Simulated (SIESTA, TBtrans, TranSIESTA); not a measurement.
# Green-function transport: 4 layers of W in Li(100), on the host's in-plane sites, part 2 of 5

Wanted: T(E) and the current-voltage curve of 4 layers of W in Li(100), on the host's in-plane sites. The current runs along the third cell vector; the first and last atoms are layers of the leads.

SIESTA 5.4.2, TranSIESTA 5.4.2 and TBtrans 5.4.2; PBEsol, numerical atomic orbitals (SZP), PseudoDojo norm-conserving files converted to PSML; Green functions with half-infinite leads (the session's first sound run).

So far. Step 2 (The electrode): SIESTA lists orbital radii in bohr. The longest on the lead's atoms, 8.99 bohr, is 4.76 Å, so two such orbitals overlap up to 9.51 Å; the nearest atoms of layers two apart are 8.94 Å apart. The projectors of the pseudopotentials let the Hamiltonian reach a little farther than the overlap. Step 3 (Self-consistent junction, 0 V, case first run): The open region is not held to a fixed charge; it ends 0.0089 electron over neutrality, which is small.

## Step 4: T(E) at 0 V, case first run

This step: PBEsol, numerical atomic orbitals (SZP), PseudoDojo norm-conserving files converted to PSML; open system by non-equilibrium Green functions (TBtrans 5.4.2).

T(E) comes from the Green function of the saved Hamiltonian with both leads attached, energy by energy.

The input, TBT.fdf:

```
TS.Voltage 0 eV
%block TBT.k
  14 0 0 0.0
  0 14 0 0.0
  0 0 1 0.0
%endblock TBT.k
%block TBT.Contour.line
  from -1.02 eV to 1.02 eV
  delta 0.04 eV
  method mid-rule
%endblock TBT.Contour.line
TBT.T.Bulk true
TBT.DOS.Gf true
TBT.T.Eig 0
TBT.Elecs.Eta 0.0001 eV
%include DEV.fdf
```

Started as:

```bash
> OMP_NUM_THREADS=1 mpirun -n 4 tbtrans TBT.fdf > main.tbt0.out
```

Output:

```text
[set-up: chosen lines alone; mixer, timer, moment and ruler lines and repeats of a warning are left out throughout]
                           *  WELCOME TO TBtrans  *
reinit: Reading from file TBT.fdf
reinit: System Label: DEV
tbt: Number of transport k-points = 100
tbt: Electronic temperature (reference)             =  300.0000 K
tbt: No applied bias
tbt:           >> Electrodes <<
tbt: >> Left
tbt:   Chemical shift                               =    0.000000 eV
tbt:   Electronic temperature                       =  300.000000 K
tbt:   Electrode self-energy imaginary Eta          =  0.1000E-03 eV
tbt: >> Right
tbt:   Chemical shift                               =    0.000000 eV
tbt:   Electronic temperature                       =  300.000000 K
tbt:   Electrode self-energy imaginary Eta          =  0.1000E-03 eV
ts:              >> TBtrans contour <<
 Left principal cell is extending out with 64 elements:
    Atom 4 connects with atom 1
    Orbital 19 connects with orbital 4
    Hamiltonian value: |H(19,1984)|@R=2 =  0.228E-02 eV
    Overlap          :  S(19,1984)|@R=2 = -0.667E-05
 Right principal cell is extending out with 64 elements:
    Atom 1 connects with atom 4
    Orbital 4 connects with orbital 19
    Hamiltonian value: |H(4,2959)|@R=-2 =  0.228E-02 eV
    Overlap          :  S(4,2959)|@R=-2 = -0.667E-05
Region (8): [A]-device
  [ 5 -- 12 ]
  [ 1 -- 4 ]
  [ 13 -- 16 ]
Region (2): [TRI] device region
tbt: [memory] sum of electrode and sparse: 2.252 MB
tbt: Estimated file size of DEV.TBT.nc: 2.245 MB
[...]
Currents (ensure entire Fermi function window):
Left -> Right, V [V] / I [A]:  0.00000     V /  0.00000     A
Left -> Right, V [V] / P [W]:  0.00000     V /  0.00000     W
```

It took 4.9 s on 4 MPI ranks of Arm Neoverse V1, shared host; peak memory 0.16 GiB.

Numbers from this step:

- transmission at the Fermi level: 0.8113
- open channels of the lead: 1.229
- conductance: 0.8147 G₀
- conductance per area: 5.33e14 S/m²

One spin. The transmission by energy, zero at the Fermi level:

```
energy (eV)  transmission
     -1.000         0.550
     -0.840         0.553
     -0.680         0.598
     -0.640         0.613
     -0.520         0.512
     -0.400         0.578
     -0.240         0.650
     -0.080         0.789
      0.000         0.811
      0.080         0.863
      0.240         0.710
      0.320         0.754
      0.400         0.696
      0.520         0.574
      0.680         0.406
      0.840         0.360
      1.000         0.339
```

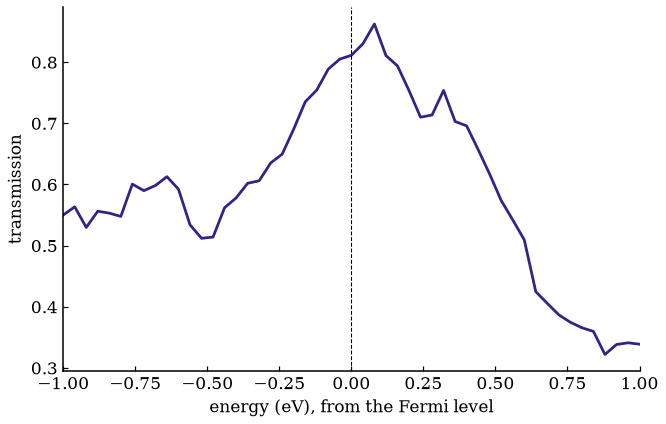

Transmission, plotted against energy.

At the mean Fermi level; k in fractions of b1, b2. Transmission by k, the first 40 of 100 rows:

```
      k1       k2    weight         t
 -0.4286        0    0.0102     1.563
 -0.3571        0    0.0102    0.8877
 -0.2857        0    0.0102    0.1664
 -0.2143        0    0.0102   0.01028
 -0.1429        0    0.0102    0.0399
-0.07143        0    0.0102    0.1163
       0        0  0.005102     0.128
     0.5        0  0.005102     1.886
 -0.4286  0.07143    0.0102     1.673
 -0.3571  0.07143    0.0102    0.8422
 -0.2857  0.07143    0.0102    0.2736
 -0.2143  0.07143    0.0102     0.162
 -0.1429  0.07143    0.0102   0.01903
-0.07143  0.07143    0.0102   0.07515
       0  0.07143    0.0102    0.1163
 0.07143  0.07143    0.0102   0.07515
  0.1429  0.07143    0.0102   0.01903
  0.2143  0.07143    0.0102     0.162
  0.2857  0.07143    0.0102    0.2736
  0.3571  0.07143    0.0102    0.8422
  0.4286  0.07143    0.0102     1.673
     0.5  0.07143    0.0102     1.969
 -0.4286   0.1429    0.0102      1.77
 -0.3571   0.1429    0.0102    0.8111
 -0.2857   0.1429    0.0102    0.2737
 -0.2143   0.1429    0.0102    0.9233
 -0.1429   0.1429    0.0102  0.007526
-0.07143   0.1429    0.0102   0.01903
       0   0.1429    0.0102    0.0399
 0.07143   0.1429    0.0102   0.01903
  0.1429   0.1429    0.0102  0.007526
  0.2143   0.1429    0.0102    0.9233
  0.2857   0.1429    0.0102    0.2737
  0.3571   0.1429    0.0102    0.8111
  0.4286   0.1429    0.0102      1.77
     0.5   0.1429    0.0102     1.855
 -0.4286   0.2143    0.0102     1.032
 -0.3571   0.2143    0.0102    0.9992
 -0.2857   0.2143    0.0102    0.9922
 -0.2143   0.2143    0.0102    0.9998
```

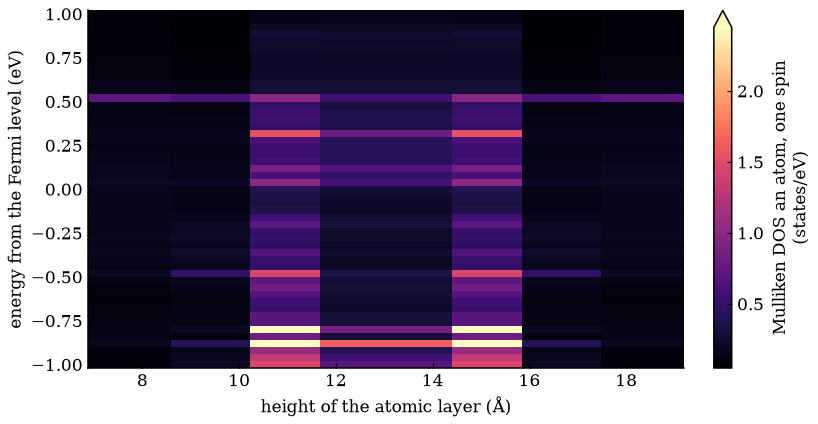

Mulliken DOS an atom, one spin over height of the atomic layer and energy from the Fermi level.

One spin. Open channels of the lead against energy, zero at the Fermi level:

| energy (eV) | open channels of the lead |
| --- | --- |
| -1.000 | 0.903 |
| -0.920 | 0.903 |
| -0.800 | 0.943 |
| -0.720 | 0.984 |
| -0.600 | 0.984 |
| -0.520 | 0.984 |
| -0.400 | 1.05 |
| -0.320 | 1.09 |
| -0.200 | 1.15 |
| -0.120 | 1.19 |
| 0.000 | 1.23 |
| 0.120 | 1.23 |
| 0.200 | 1.31 |
| 0.320 | 1.26 |
| 0.400 | 1.28 |
| 0.480 | 1.26 |
| 0.600 | 1.26 |
| 0.720 | 1.22 |
| 0.800 | 1.20 |
| 0.880 | 1.20 |
| 1.000 | 1.04 |

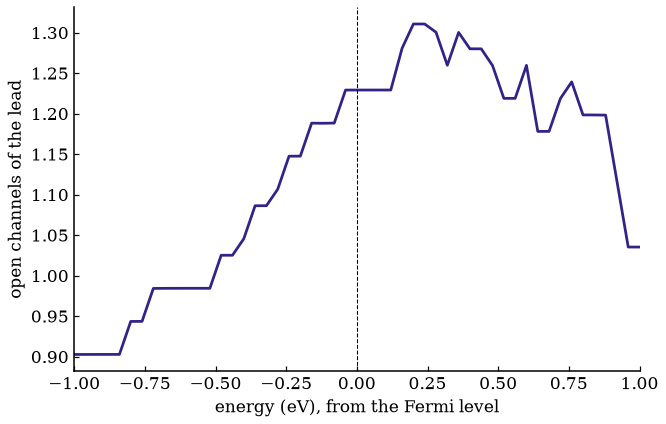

Open channels of the lead, plotted against energy.

The density of states, device has structure finer than the step of the table below, so its rows give means over 0.1 eV, whole bins alone (the curve runs from -1 to 1 eV). Peaks (eV: height): -0.88: 12.3, -0.80: 7.32, -0.48: 5.04, 0.04: 3.99, 0.32: 5.36, 0.52: 5.71.

One spin; device region. Table of density of states, device by energy, zero at the Fermi level; means over each step:

| energy (eV) | density of states, device (states/eV) |
| --- | --- |
| -0.9 | 6.59 |
| -0.8 | 5.00 |
| -0.7 | 2.30 |
| -0.6 | 2.41 |
| -0.5 | 3.42 |
| -0.4 | 2.40 |
| -0.3 | 2.25 |
| -0.2 | 2.47 |
| -0.1 | 1.86 |
| 0.0 | 2.48 |
| 0.1 | 3.31 |
| 0.2 | 2.63 |
| 0.3 | 3.55 |
| 0.4 | 2.52 |
| 0.5 | 3.36 |
| 0.6 | 1.80 |
| 0.7 | 1.28 |
| 0.8 | 1.28 |
| 0.9 | 1.19 |

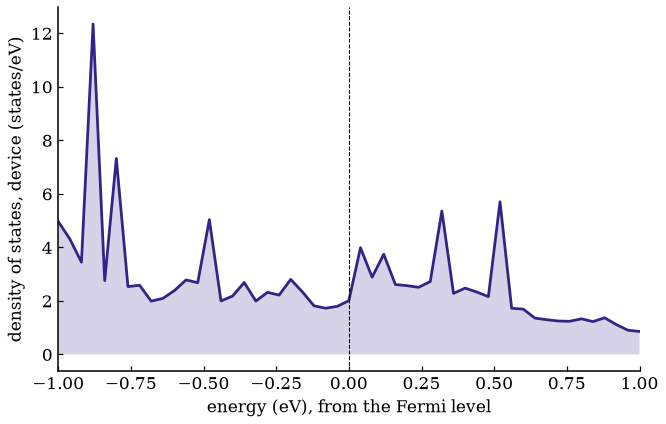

Density of states, device against energy.

The conductance is 0.815 G0. By hand: With G0 = 2e²/h = 77.48 µS, G = 0.815 × 77.48 µS = 63.1 µS, a resistance of 15.8 kΩ a cell. Per area that is a resistance of 0.00187 Ω µm², or 0.628 fΩ m² once the contact resistance of the lead's 1.225 channels (thermal mean) is taken off.

## Step 5: The open system under bias, case first run, bias 0.1 V

This step: PBEsol, numerical atomic orbitals (SZP), PseudoDojo norm-conserving files converted to PSML; open system by non-equilibrium Green functions (TranSIESTA 5.4.2).

The lower lead's level is set to +0.05 eV and the upper one's to -0.05 eV. The run starts from the density of the voltage before, since a large jump in bias often fails to converge.

The input, DEV.fdf:

```
SystemLabel DEV
NumberOfAtoms 16
NumberOfSpecies 2
%block ChemicalSpeciesLabel
  1 3 Li
  2 74 W
%endblock ChemicalSpeciesLabel
LatticeConstant 1.0 Ang
%block LatticeVectors
  3.440000 0.000000 0.000000
  0.000000 3.440000 0.000000
  0.000000 0.000000 26.074936
%endblock LatticeVectors
AtomicCoordinatesFormat Ang
%block AtomicCoordinatesAndAtomicSpecies
  0.000000 0.000000 0.860000 1
  1.720000 1.720000 2.580000 1
  0.000000 0.000000 4.300000 1
  1.720000 1.720000 6.020000 1
  0.000000 0.000000 7.740000 1
  1.720000 1.720000 9.460000 1
  0.000000 0.000000 10.999367 2
  1.720000 1.720000 12.358101 2
  0.000000 0.000000 13.716835 2
  1.720000 1.720000 15.075569 2
  0.000000 0.000000 16.614936 1
  1.720000 1.720000 18.334936 1
  0.000000 0.000000 20.054936 1
  1.720000 1.720000 21.774936 1
  0.000000 0.000000 23.494936 1
  1.720000 1.720000 25.214936 1
%endblock AtomicCoordinatesAndAtomicSpecies
XC.Functional GGA
XC.Authors PBEsol
PAO.BasisSize SZP
PAO.EnergyShift 0.01 Ry
PAO.SplitNorm 0.15
Mesh.Cutoff 300 Ry
ElectronicTemperature 300 K
Spin non-polarized
MaxSCFIterations 120
SCF.MustConverge true
SCF.DM.Tolerance 0.002
SCF.H.Tolerance 0.03 eV
TS.SCF.DM.Tolerance 0.0001
TS.SCF.H.Tolerance 3.675e-04 Ry
SCF.Mixer.Method Pulay
SCF.Mixer.Weight 0.05
SCF.Mixer.History 4
WriteMullikenPop 1
PAO.Polarization.NonPerturbative true
%block kgrid.MonkhorstPack
  8 0 0 0.0
  0 8 0 0.0
  0 0 2 0.0
%endblock kgrid.MonkhorstPack
%block TS.Elecs
  Left
  Right
%endblock TS.Elecs
%block TS.Elec.Left
  HS ELEC.TSHS
  DM-init bulk
  chemical-potential Left
  semi-inf-direction -A3
  electrode-position 1
  bulk true
  Eta 0.0001 eV
  Out-of-core true
  tbt.Out-of-core false
%endblock TS.Elec.Left
%block TS.Elec.Right
  HS ELEC.TSHS
  DM-init bulk
  chemical-potential Right
  semi-inf-direction +A3
  electrode-position end -1
  bulk true
  Eta 0.0001 eV
  Out-of-core true
  tbt.Out-of-core false
%endblock TS.Elec.Right
%block TS.ChemPots
  Left
  Right
%endblock TS.ChemPots
%block TS.ChemPot.Left
  mu V/2
  contour.eq
    begin
      C-Left
      T-Left
    end
%endblock TS.ChemPot.Left
%block TS.Contour.C-Left
  part circle
  from -100.0 eV + V/2 to -10 kT + V/2
  points 40
  method g-legendre
%endblock TS.Contour.C-Left
%block TS.Contour.T-Left
  part tail
  from prev to inf
  points 10
  method g-fermi
%endblock TS.Contour.T-Left
%block TS.ChemPot.Right
  mu -V/2
  contour.eq
    begin
      C-Right
      T-Right
    end
%endblock TS.ChemPot.Right
%block TS.Contour.C-Right
  part circle
  from -100.0 eV - V/2 to -10 kT - V/2
  points 40
  method g-legendre
%endblock TS.Contour.C-Right
%block TS.Contour.T-Right
  part tail
  from prev to inf
  points 10
  method g-fermi
%endblock TS.Contour.T-Right
TS.Elecs.Neglect.Principal true
TS.Contours.Eq.Pole 2.5 eV
%block TS.Contours.nEq
  neq
%endblock TS.Contours.nEq
%block TS.Contour.nEq.neq
  part line
  from -|V|/2 - 5 kT to |V|/2 + 5 kT
  delta 0.02 eV
  method mid-rule
%endblock TS.Contour.nEq.neq
Diag.ParallelOverK true
SaveElectrostaticPotential true
DM.UseSaveDM true
SolutionMethod transiesta
TS.Voltage 0.1 eV
TS.SCF.dQ.Converge false
TS.Contours.nEq.Eta 0.005 eV
```

Started as:

```bash
> OMP_NUM_THREADS=1 mpirun -n 4 siesta DEV.fdf > main.scf0.1.out
```

Output:

```text
[set-up: chosen lines alone; mixer, timer, moment and ruler lines and repeats of a warning are left out throughout]
                           *  WELCOME TO SIESTA  *
reinit: Reading from file DEV.fdf
reinit: System Label: DEV
Semicore shell(s) with  2 electrons included in the valence for Li
Semicore shell(s) with  8 electrons included in the valence for W
# WARNING: This information might be incomplete!
siesta: System type = bulk
initatomlists: Number of atoms, orbitals, and projectors:     16   112   224
redata: Spin configuration                          = none
redata: Mesh Cutoff                                 =   300.0000 Ry
redata: Max. number of SCF Iter                     =      120
Total number of electrons:    92.000000
siesta: k-grid: Number of k-points = 77
Electrode: Left has very few k-points in the semi-infinite direction, at least 20 is recommended.
ts: Voltage                                         =    0.1000 Volts
ts: Electronic temperature                          =  300.000000 K
ts: Solution method                                 =    BTD
ts:           >> Electrodes <<
ts: >> Left
ts:   Semi-infinite direction for electrode         = negative wrt. E3
ts:   Chemical shift                                =    0.050000 eV
ts:   Electronic temperature                        =  300.000000 K
ts:   Bulk H, S in electrode region                 =    T
ts: >> Right
ts:   Semi-infinite direction for electrode         = positive wrt. E3
ts:   Chemical shift                                =   -0.050000 eV
ts:   Electronic temperature                        =  300.000000 K
ts:   Bulk H, S in electrode region                 =    T
ts:            >> Residual contour <<
ts:    Number of poles                              =   16
ts:    Number of poles                              =   16
ts:          >> Equilibrium contour <<
ts:         >> non-Equilibrium contour <<
 Left principal cell is extending out with 64 elements:
    Atom 4 connects with atom 1
    Orbital 19 connects with orbital 4
    Hamiltonian value: |H(19,1984)|@R=2 =  0.228E-02 eV
    Overlap          :  S(19,1984)|@R=2 = -0.667E-05
 Right principal cell is extending out with 64 elements:
    Atom 1 connects with atom 4
    Orbital 4 connects with orbital 19
    Hamiltonian value: |H(4,2959)|@R=-2 =  0.228E-02 eV
    Overlap          :  S(4,2959)|@R=-2 = -0.667E-05
Attempting to read DM, EDM from TSDE file... Succeeded...
                     *  WELCOME TO TRANSIESTA  *
InitMesh: MESH = 36 x 36 x 288 = 373248
InitMesh: Mesh cutoff (required, used) =   300.000   302.684 Ry
[...]
transiesta: Charge distribution, target =     92.00000
Total charge                  [Q]  :     92.00809
Device                        [D]  :     67.47475
Left                          [E1] :    11.39651
Left                 / device [C1] :     0.56843
Right                         [E2] :    11.39651
Right                / device [C2] :     0.56840
Other                         [O]  :      0.60349
Excess charge                [dQ]  :  8.09228E-03
ts-q:         D        E1        C1        E2        C2         dQ
ts-q:    67.482    11.397     0.601    11.397     0.543  0.230E-01
[...]
iscf     Eharris(eV)        E_KS(eV)     FreeEng(eV)     dDmax    Ef(eV) dHmax(eV)
ts-scf:    1   -10722.333842   -10722.458790   -10722.458790  0.010765 -6.097981  2.754120
ts-q:    67.628    11.397     0.014    11.397     0.671 -0.290E+00
ts-scf:    2   -10673.375104   -10705.924490   -10705.924490  0.083109 -6.097981 25.508758
ts-q:    67.573    11.397     0.585    11.397     0.596  0.151E+00
ts-scf:    3   -10727.609916   -10723.615584   -10723.615584  0.080544 -6.097981  1.946280
ts-q:    67.490    11.397     0.575    11.397     0.583  0.445E-01
ts-scf:    4   -10721.914501   -10722.795584   -10722.795584  0.004083 -6.097981  0.619254
ts-q:    67.490    11.397     0.569    11.397     0.572  0.279E-01
ts-scf:    5   -10722.312549   -10722.559570   -10722.559570  0.002074 -6.097981  0.610016
ts-q:    67.479    11.397     0.567    11.397     0.574  0.167E-01
ts-scf:    6   -10722.430459   -10722.498967   -10722.498967  0.001642 -6.097981  0.129416
ts-q:    67.475    11.397     0.562    11.397     0.574  0.792E-02
ts-scf:    7   -10722.308628   -10722.406049   -10722.406049  0.001003 -6.097981  0.090747
ts-q:    67.471    11.397     0.563    11.397     0.570  0.778E-03
ts-scf:    8   -10722.271154   -10722.340808   -10722.340808  0.000763 -6.097981  0.164504
ts-q:    67.475    11.397     0.564    11.397     0.573  0.883E-02
ts-scf:    9   -10722.496530   -10722.416981   -10722.416981  0.000642 -6.097981  0.026410
ts-q:    67.476    11.397     0.564    11.397     0.573  0.937E-02
ts-scf:   10   -10722.424543   -10722.420648   -10722.420648  0.000036 -6.097981  0.024335
ts-q:    67.475    11.397     0.564    11.397     0.573  0.891E-02
ts-scf:   11   -10722.418894   -10722.419879   -10722.419879  0.000096 -6.097981  0.030013
ts-q:    67.475    11.397     0.564    11.397     0.573  0.908E-02
ts-scf:   12   -10722.420910   -10722.420365   -10722.420365  0.000075 -6.097981  0.020031
ts-q:    67.475    11.397     0.564    11.397     0.573  0.800E-02
ts-scf:   13   -10722.395142   -10722.408003   -10722.408003  0.000116 -6.097981  0.015976
ts-q:    67.476    11.397     0.564    11.397     0.573  0.928E-02
ts-scf:   14   -10722.435875   -10722.421653   -10722.421653  0.000088 -6.097981  0.010312
ts-q:    67.475    11.397     0.564    11.397     0.573  0.829E-02
ts-scf:   15   -10722.403011   -10722.412562   -10722.412562  0.000074 -6.097981  0.014603
ts-q:    67.476    11.397     0.564    11.397     0.573  0.946E-02
ts-scf:   16   -10722.430809   -10722.421439   -10722.421439  0.000069 -6.097981  0.021914
ts-q:    67.475    11.397     0.564    11.397     0.573  0.896E-02
ts-scf:   17   -10722.414458   -10722.418054   -10722.418054  0.000070 -6.097981  0.014132
ts-q:    67.475    11.397     0.564    11.397     0.573  0.893E-02
ts-scf:   18   -10722.417722   -10722.417897   -10722.417897  0.000025 -6.097981  0.010261
ts-q:    67.475    11.397     0.564    11.397     0.573  0.889E-02
ts-scf:   19   -10722.416608   -10722.417264   -10722.417264  0.000019 -6.097981  0.009202
ts-q:    67.475    11.397     0.564    11.397     0.573  0.905E-02
ts-scf:   20   -10722.421074   -10722.419134   -10722.419134  0.000041 -6.097981  0.007380
ts-q:    67.476    11.397     0.564    11.397     0.573  0.946E-02
ts-scf:   21   -10722.425754   -10722.422356   -10722.422356  0.000074 -6.097981  0.005317
ts-q:    67.475    11.397     0.564    11.397     0.573  0.900E-02
ts-scf:   22   -10722.414019   -10722.418293   -10722.418293  0.000023 -6.097981  0.003367
SCF Convergence by DM+H criterion
max |DM_out - DM_in|         :     0.0000234409
max |H_out - H_in|      (eV) :     0.0033666253
     Q(TS) - Q(dev)          :     0.0089957753
SCF cycle converged after 22 iterations
[...]
siesta: E_KS(eV) =           -10578.9782
[...]
Max    3.426142    constrained
[...]
Max    3.426142    constrained
[...]
transiesta: Charge distribution, target =     92.00000
Total charge                  [Q]  :     92.00900
Device                        [D]  :     67.47548
Left                          [E1] :    11.39651
Left                 / device [C1] :     0.56382
Right                         [E2] :    11.39651
Right                / device [C2] :     0.57318
Other                         [O]  :      0.60349
Excess charge                [dQ]  :  8.99578E-03
[...]
siesta: Final energy (eV):
siesta:  Band Struct. =   -3247.076869
siesta:       Kinetic =    3910.969401
siesta:       Hartree =   23635.583481
siesta:         Edftu =       0.000000
siesta:       Eso     =       0.000000
siesta:    Ext. field =       0.000000
siesta:         Exch. =   -2152.988223
siesta:         Corr. =    -162.839553
siesta:     Bulk bias =       0.000000
siesta:   Exch.-corr. =   -2315.827775
siesta:  Ion-electron =  -52509.218176
siesta:       Ion-ion =   16699.514876
siesta:       Ekinion =       0.000000
siesta: D3 dispersion =       0.000000
siesta:         Total =  -10578.978193
ts:         E-dN  =      -0.173998
ts:     Band Stru =   -2354.024201
ts:       Kinetic =    2771.874735
ts:      Ion-elec =  -51513.563610
ts:         Total =  -10722.418293
siesta:         Fermi =      -6.097981
siesta: Atomic forces (eV/Ang):
siesta:      1   -0.000039    0.000227   -0.009219
siesta:      2    0.000072   -0.001560    0.028630
siesta:      3    0.000128   -0.004381    0.047000
siesta:      4    0.000856   -0.003148   -0.165034
siesta:      5   -0.000256   -0.002500    0.371197
siesta:      6    0.000339    0.002115    0.106667
siesta:      7   -0.000910    0.000589    1.110914
siesta:      8    0.000969    0.003774   -3.426142
siesta:      9   -0.001109   -0.004782    3.319577
siesta:     10    0.001043   -0.000008   -1.003007
siesta:     11   -0.000332   -0.002450   -0.122613
siesta:     12    0.000308    0.003171   -0.462401
siesta:     13   -0.000969    0.003760    0.249832
siesta:     14   -0.000073    0.004061   -0.011506
siesta:     15   -0.000067    0.001402   -0.036416
siesta:     16    0.000040   -0.000270    0.001938
siesta: ----------------------------------------
siesta:    Tot    0.000000    0.000000   -0.000584
[...]
WARNING: BASIS_ENTHALPY and BASIS_HARRIS_ENTHALPY files are deprecated. They will be removed in future releases.
[...]
Mulliken Atomic Populations:
Atom #   charge [q] valence [e]  Species
     1     0.000087    2.999913  Li
     2    -0.001584    3.001584  Li
     3     0.002964    2.997036  Li
     4     0.018366    2.981634  Li
     5     0.029031    2.970969  Li
     6    -0.340260    3.340260  Li
     7     0.269638   13.730362  W
     8     0.017667   13.982333  W
     9     0.017588   13.982412  W
    10     0.270001   13.729999  W
    11    -0.341131    3.341131  Li
    12     0.033483    2.966517  Li
    13     0.010038    2.989962  Li
    14     0.006701    2.993299  Li
    15    -0.001685    3.001685  Li
    16     0.000102    2.999898  Li
--------------------
 Total    -0.008996
[...]
Job completed
Job completed
```

Run time: 59 s. Hardware: 4 MPI ranks; peak memory 0.87 GiB.

Numbers from this step:

- excess charge of the open region: 0.009 e

Electrostatic, planar mean. Potential energy less that at 0 V, bias 0.1 V against z:

| z (Å) | potential energy less that at 0 V, bias 0.1 V (eV) |
| --- | --- |
| 0 | 0.0500 |
| 2 | 0.0490 |
| 4 | 0.0482 |
| 6 | 0.0547 |
| 8 | 0.0290 |
| 10 | 0.0152 |
| 12 | 0.0119 |
| 14 | 0.00576 |
| 16 | -0.00843 |
| 18 | -0.0263 |
| 20 | -0.0562 |
| 22 | -0.0480 |
| 24 | -0.0492 |

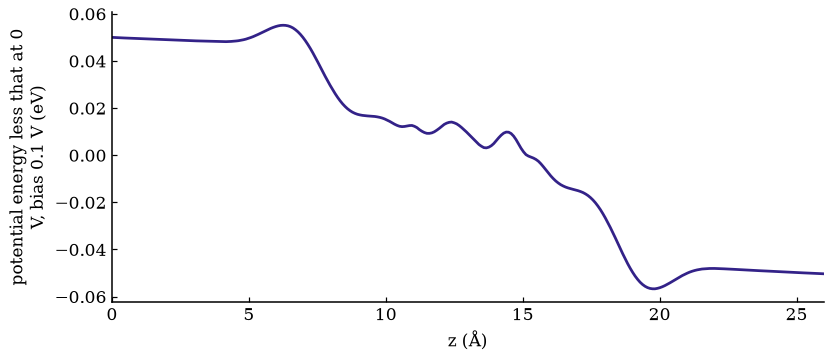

Potential energy less that at 0 V, bias 0.1 V, plotted against z.

The open region is not held to a fixed charge; it ends 0.009 electron over neutrality, which is small. Over a third of the bias falls in the electrode layers or within 2 Å of them; a longer scattering region was not tried.

(Part 2 of 5 ends here.)

[Logs are printed without paths, hosts, clocks, repeated set-up lines and the standing remarks that a program may print on its own settings, such as how far it seeks lower states.]

[Hosts, paths, dates, database ids (printed as entryN), source tags and the programs' standing remarks are cut or masked in the printed files.]

[The hand estimate by Mott's formula is printed only where it lies within 25 % of the full integral.]
